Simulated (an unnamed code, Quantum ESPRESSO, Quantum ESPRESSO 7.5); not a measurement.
# Complex bands of BaO, rock salt type, lattice constant set to 5.525 Å

How good a tunnel barrier is BaO, rock salt type, lattice constant set to 5.525 Å?

Calculated with Quantum ESPRESSO 7.5; plane-wave DFT, LDA, PseudoDojo norm-conserving pseudopotentials (cross-check by the unnamed code with PAW datasets).

## 1. The starting structure

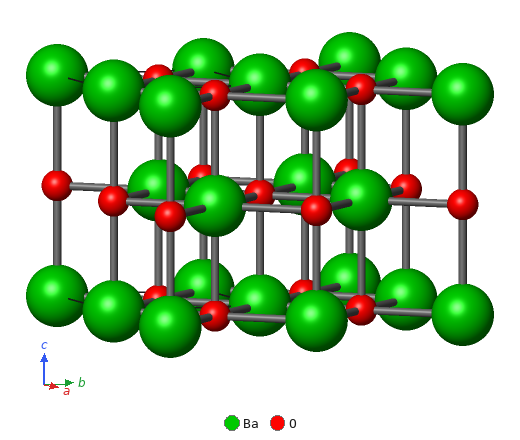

The cell as given, from the side, with the c axis up (barium green, oxygen red). 2×2×1 cells are drawn. Some periodic images of atoms are drawn too.

## 2. Ground state

pwcond needs a cell whose third axis lies along the current and stands perpendicular to the other two.

The input, scf.in:

```
&control
  prefix = 'scf'
  outdir = './out'
  pseudo_dir = './pseudo'
  calculation = 'scf'
  tprnfor = .true.
/
&system
  ibrav = 0
  nat = 4
  ntyp = 2
  ecutwfc = 72
  ecutrho = 288
  occupations = 'fixed'
  nbnd = 20
/
&electrons
  conv_thr = 1e-09
  mixing_beta = 0.6
  electron_maxstep = 120
/
ATOMIC_SPECIES
  Ba  137.3270  Ba.dojo-sr-lda-0.4.1-standard.upf
  O   15.9990  O.dojo-sr-lda-0.4.1-standard.upf
CELL_PARAMETERS angstrom
  3.90676496605567 0.00000000000000 0.00000000000000
  0.00000000000000 3.90676496605567 0.00000000000000
  0.00000000000000 0.00000000000000 5.52500000000000
ATOMIC_POSITIONS crystal
  Ba  0.000000000000 0.000000000000 0.000000000000
  O   0.500000000000 0.500000000000 0.000000000000
  Ba  0.500000000000 0.500000000000 0.500000000000
  O   0.000000000000 0.000000000000 0.500000000000
K_POINTS automatic
  6 6 6 0 0 0
```

Started as:

```sh
OMP_NUM_THREADS=1 mpirun -n 2 pw.x -nk 2 -in scf.in > scf.out
```

Output:

```text
Program PWSCF v.7.5 starts
[citation notice left out]

     Parallel version (MPI & OpenMP), running on       2 processor cores
     Number of MPI processes:                 2
     Threads/MPI process:                     1

     MPI processes distributed on     1 nodes
[...]
Current dimensions of program PWSCF are:
     Max number of different atomic species (ntypx) = 10
     Max number of k-points (npk) =  40000
     Max angular momentum in pseudopotentials (lmaxx) =  4
     Found identity + ( -0.5000 -0.5000 -0.5000) symmetry
     This is a supercell, fractional translations are disabled
     Message from routine setup:
     using ibrav=0 with symmetry is DISCOURAGED, use correct ibrav instead

     K-points division:     npool     =       2
     Subspace diagonalization in iterative solution of the eigenvalue problem:
     a serial algorithm will be used

     G-vector sticks info
     --------------------
     sticks:   dense  smooth     PW     G-vecs:    dense   smooth      PW
     Sum        1245    1245    357                46997    46997    7387

     Using Slab Decomposition

     bravais-lattice index     =            0
     lattice parameter (alat)  =       7.3827  a.u.
     unit-cell volume          =     569.0671 (a.u.)^3
     number of atoms/cell      =            4
     number of atomic types    =            2
     number of electrons       =        32.00
     number of Kohn-Sham states=           20
     kinetic-energy cutoff     =      72.0000  Ry
     charge density cutoff     =     288.0000  Ry
     scf convergence threshold =      1.0E-09
     mixing beta               =       0.6000
     number of iterations used =            8  plain     mixing
     Exchange-correlation= SLA  PW   NOGX NOGC
                           (   1   4   0   0   0   0   0)

     celldm(1)=   7.382716  celldm(2)=   0.000000  celldm(3)=   0.000000
     celldm(4)=   0.000000  celldm(5)=   0.000000  celldm(6)=   0.000000

     crystal axes: (cart. coord. in units of alat)
               a(1) = (   1.000000   0.000000   0.000000 )
               a(2) = (   0.000000   1.000000   0.000000 )
               a(3) = (   0.000000   0.000000   1.414214 )

     reciprocal axes: (cart. coord. in units 2 pi/alat)
               b(1) = (  1.000000  0.000000  0.000000 )
               b(2) = (  0.000000  1.000000  0.000000 )
               b(3) = (  0.000000  0.000000  0.707107 )

     PseudoPot. # 1 for Ba read from file:
     ./pseudo/Ba.dojo-sr-lda-0.4.1-standard.upf
     Pseudo is Norm-conserving + core correction, Zval = 10.0
     Generated using ONCVPSP code by D. R. Hamann
     Using radial grid of 1912 points,  6 beta functions with:
                l(1) =   0
                l(2) =   0
                l(3) =   1
                l(4) =   1
                l(5) =   2
                l(6) =   2

     PseudoPot. # 2 for O  read from file:
     ./pseudo/O.dojo-sr-lda-0.4.1-standard.upf
     Pseudo is Norm-conserving + core correction, Zval =  6.0
     Generated using ONCVPSP code by D. R. Hamann
     Using radial grid of  926 points,  5 beta functions with:
                l(1) =   0
                l(2) =   0
                l(3) =   1
                l(4) =   1
                l(5) =   2

     atomic species   valence    mass     pseudopotential
     Ba               10.00   137.32700     Ba( 1.00)
     O                 6.00    15.99900     O ( 1.00)

     16 Sym. Ops., with inversion, found

   Cartesian axes

     site n.     atom                  positions (alat units)
         1        Ba     tau(   1) = (   0.0000000   0.0000000   0.0000000  )
         2        O      tau(   2) = (   0.5000000   0.5000000   0.0000000  )
         3        Ba     tau(   3) = (   0.5000000   0.5000000   0.7071068  )
         4        O      tau(   4) = (   0.0000000   0.0000000   0.7071068  )

     number of k points=    40
                       cart. coord. in units 2pi/alat
        k(    1) = (   0.0000000   0.0000000   0.0000000), wk =   0.0092593
        k(    2) = (   0.0000000   0.0000000   0.1178511), wk =   0.0185185
        k(    3) = (   0.0000000   0.0000000   0.2357023), wk =   0.0185185
        k(    4) = (   0.0000000   0.0000000  -0.3535534), wk =   0.0092593
        k(    5) = (   0.0000000   0.1666667   0.0000000), wk =   0.0370370
        k(    6) = (   0.0000000   0.1666667   0.1178511), wk =   0.0740741
        k(    7) = (   0.0000000   0.1666667   0.2357023), wk =   0.0740741
        k(    8) = (   0.0000000   0.1666667  -0.3535534), wk =   0.0370370
        k(    9) = (   0.0000000   0.3333333   0.0000000), wk =   0.0370370
        k(   10) = (   0.0000000   0.3333333   0.1178511), wk =   0.0740741
[...]
k(   40) = (  -0.5000000  -0.5000000  -0.3535534), wk =   0.0092593

     Dense  grid:    46997 G-vectors     FFT dimensions: (  40,  40,  60)

     Estimated max dynamical RAM per process >      80.73 MB

     Estimated total dynamical RAM >     149.99 MB

     Check: negative core charge=   -0.000002

     Initial potential from superposition of free atoms

     starting charge      31.9717, renormalised to      32.0000
     Starting wfcs are   18 randomized atomic wfcs +    2 random wfcs

     total cpu time spent up to now is        1.4 secs

     per-process dynamical memory:    68.4 Mb

     Self-consistent Calculation

     iteration #  1     ecut=    72.00 Ry     beta= 0.60
     Davidson diagonalization with overlap
     ethr =  1.00E-02,  avg # of iterations =  5.8

     total cpu time spent up to now is        3.2 secs

     total energy              =    -178.46434762 Ry
     estimated scf accuracy    <       1.41581855 Ry

     iteration #  2     ecut=    72.00 Ry     beta= 0.60
[...]
total energy              =    -178.40234588 Ry
     estimated scf accuracy    <       4.00288086 Ry

     iteration #  3     ecut=    72.00 Ry     beta= 0.60
[...]
total energy              =    -179.13935483 Ry
     estimated scf accuracy    <       0.04386384 Ry

     iteration #  4     ecut=    72.00 Ry     beta= 0.60
[...]
total energy              =    -179.14686759 Ry
     estimated scf accuracy    <       0.00161098 Ry

     iteration #  5     ecut=    72.00 Ry     beta= 0.60
[...]
total energy              =    -179.14699829 Ry
     estimated scf accuracy    <       0.00049334 Ry

     iteration #  6     ecut=    72.00 Ry     beta= 0.60
[...]
total energy              =    -179.14709034 Ry
     estimated scf accuracy    <       0.00002388 Ry

     iteration #  7     ecut=    72.00 Ry     beta= 0.60
[...]
total energy              =    -179.14709046 Ry
     estimated scf accuracy    <       0.00001381 Ry

     iteration #  8     ecut=    72.00 Ry     beta= 0.60
[...]
total energy              =    -179.14709160 Ry
     estimated scf accuracy    <       0.00000081 Ry

     iteration #  9     ecut=    72.00 Ry     beta= 0.60
[...]
total energy              =    -179.14709127 Ry
     estimated scf accuracy    <       0.00000070 Ry

     iteration # 10     ecut=    72.00 Ry     beta= 0.60
[...]
total energy              =    -179.14709146 Ry
     estimated scf accuracy    <       0.00000014 Ry

     iteration # 11     ecut=    72.00 Ry     beta= 0.60
[...]
total energy              =    -179.14709148 Ry
     estimated scf accuracy    <          2.6E-09 Ry

     iteration # 12     ecut=    72.00 Ry     beta= 0.60
[...]
End of self-consistent calculation

          k = 0.0000 0.0000 0.0000 (  5845 PWs)   bands (ev):

   -17.4476 -17.1086  -6.4880  -6.3050  -3.4270  -2.4802  -2.4802  -1.8647
    -1.8647  -1.8647   7.9635   7.9635   7.9635   8.1794   8.1794   8.3773
    10.2291  11.7465  13.0294  13.0294

          k = 0.0000 0.0000 0.1179 (  5860 PWs)   bands (ev):

   -17.4249 -17.1312  -6.5443  -6.3728  -3.1995  -2.4415  -2.4415  -1.9086
    -1.9086  -1.8301   7.5839   7.9517   7.9517   8.0683   8.1456   8.1456
    10.3452  12.1132  12.6736  13.3205

          k = 0.0000 0.0000 0.2357 (  5840 PWs)   bands (ev):

   -17.3628 -17.1932  -6.6274  -6.5164  -2.6681  -2.3341  -2.3341  -2.0266
    -2.0266  -1.8521   7.0403   7.4285   7.9455   7.9455   8.0649   8.0649
    10.6886  11.9506  12.7899  14.1250

          k = 0.0000 0.0000-0.3536 (  5812 PWs)   bands (ev):

   -17.2779 -17.2779  -6.6243  -6.6242  -2.1830  -2.1830  -2.1830  -2.1830
    -2.1355  -2.1355   6.9690   6.9691   7.9845   7.9845   7.9845   7.9845
    11.2406  11.2406  13.4813  13.4813

          k = 0.0000 0.1667 0.0000 (  5834 PWs)   bands (ev):

   -17.4034 -17.1075  -6.6064  -6.4401  -3.3160  -2.4107  -2.4012  -1.9549
    -1.8718  -1.8591   7.4991   7.6499   7.7590   7.8833   7.9369   8.3054
    10.9237  12.4724  12.7252  13.2561

          k = 0.0000 0.1667 0.1179 (  5854 PWs)   bands (ev):

   -17.3833 -17.1269  -6.6615  -6.5071  -3.0985  -2.3761  -2.3664  -1.9153
    -1.8970  -1.8970   7.4107   7.6370   7.6370   7.7157   7.8452   7.9899
    11.0299  12.6667  12.9925  13.5357

[...]
highest occupied, lowest unoccupied level (ev):     8.3773   10.2291

!    total energy              =    -179.14709148 Ry
     estimated scf accuracy    <          1.2E-10 Ry

     The total energy is the sum of the following terms:
     one-electron contribution =     -19.88445693 Ry
     hartree contribution      =      28.54276547 Ry
     xc contribution           =     -43.31192222 Ry
     ewald contribution        =    -144.49347779 Ry

     convergence has been achieved in  12 iterations

     Forces acting on atoms (cartesian axes, Ry/au):

     atom    1 type  1   force =     0.00000000    0.00000000    0.00000000
     atom    2 type  2   force =     0.00000000    0.00000000    0.00000000
     atom    3 type  1   force =     0.00000000    0.00000000    0.00000000
     atom    4 type  2   force =     0.00000000    0.00000000    0.00000000

     Total force =     0.000000     Total SCF correction =     0.000000

[...]
=------------------------------------------------------------------------------=
   JOB DONE.
=------------------------------------------------------------------------------=
```

Wall time 20 s (2 MPI ranks of Intel Xeon 6975P-C (Granite Rapids), shared host); peak memory 0.25 GiB.

Numbers from this step:

* free energy: -2437.4204 eV
* valence top, on the run's zero: 8.377 eV
* conduction bottom, on the run's zero: 10.23 eV
* gap by band count: 1.852 eV

The program's own clock; routines nest. Time by routine:

| routine | wall time (s) | calls |
| --- | --- | --- |
| PWSCF | 19.3 | 1 |
| electrons | 17.64 | 1 |
| c_bands | 15.42 | 12 |
| cegterg | 13.11 | 240 |
| h_psi | 10.87 | 1077 |
| vloc_psi | 8.66 | 1077 |
| fftw | 8.44 | 29550 |
| sum_band | 2.09 | 12 |
| init_run | 1.31 | 1 |
| calbec | 1.25 | 1157 |
| h_psi:calbec | 1.14 | 1077 |
| add_vuspsi | 0.94 | 1077 |
| wfcinit | 0.7 | 1 |
| init_us_2 | 0.68 | 520 |

The run needed 12 iterations to bring the estimated error under 1e-09 Ry.

(Part 1 of 3 ends here.)

[Logs are printed without paths, hosts, clocks, repeated set-up lines and the standing remarks that a program may print on its own settings, such as how far it seeks lower states.]

[Hosts, paths, dates, database ids (printed as entryN), source tags and the programs' standing remarks are cut or masked in the printed files.]

[Maps of the electrostatic potential energy from the unnamed code leave out the sawtooth potential of an applied field or a dipole correction, so their vacuum need not be flat; planar profiles and work functions include it.]
